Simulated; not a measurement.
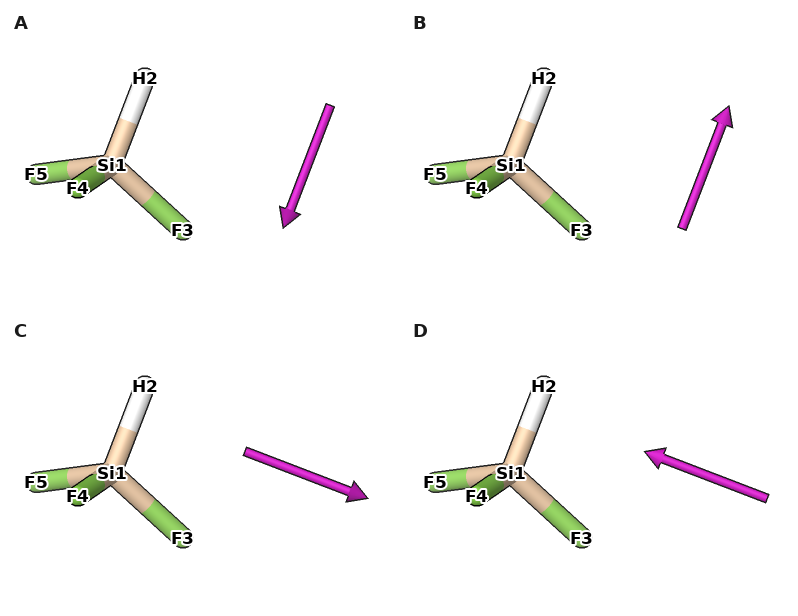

The same molecule four times, each with an arrow. Computed geometry: PBE0-D4/def2-TZVP optimisation. Method: RKS PBE0-D4/def2-TZVP.

**Which arrow points along the dipole moment, from the negative to the positive end?**

B. The dipole moment is 1.32 D; it points from the side of F3, F4, F5 to the side of H2 (the outermost atoms at the two ends).

Timing: the PBE0-D4/def2-TZVP relaxation behind this (5 atoms in its input) took 1.9 s (wall time) on 4 threads of AMD EPYC 9B45. The host was shared, so the time is rough. The program was a development build.
